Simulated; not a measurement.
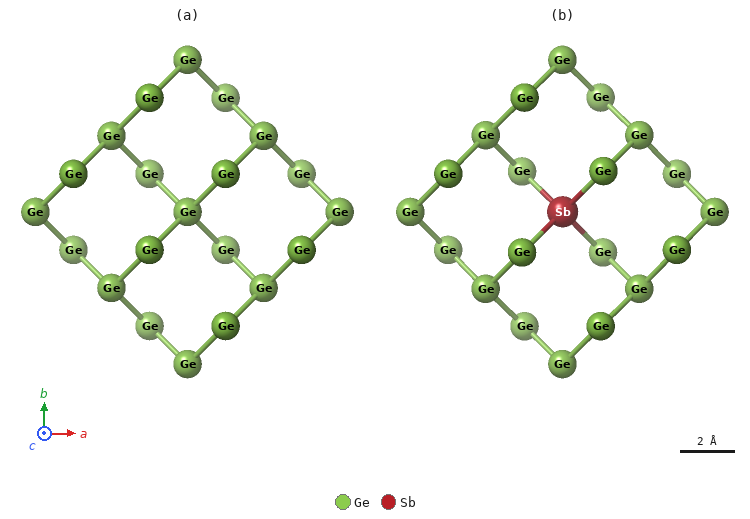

Left: perfect Ge. Right: the same region with one point defect, after relaxing the atoms in a supercell of 64 sites. Style: ball-and-stick. Shown: the atoms within 6.0 Å of one point, in a slice 4.2 Å thick across the line of sight, along the c axis.

Method: DFT, HSE06, PAW, plane waves. Settings: plane-wave cutoff 420 eV; k-point mesh 1 × 1 × 1; mesh shifted by (0.25, 0.25, 0.25); collinear spin. Fermi-Dirac smearing of 0.01 eV. The axes drawn are those of the host's conventional cell.

### What kind of defect was made?

A germanium atom is replaced by antimony.

The charge state of the cell is 0.

### What does the relaxation do around it?

In the host the Ge atom has 4 Ge at 2.46 Å; the Sb atom ends with 4 Ge at 2.62 to 2.63 Å. Of the host's atoms, a germanium atom moves furthest from its site, by 0.19 Å.

Timing: the HSE06 relaxation behind this (64 atoms in its input) needed 2 min on one NVIDIA GB200 GPU, with 8 threads of Arm Neoverse V2. The machine was shared with other jobs. The program was a development build.
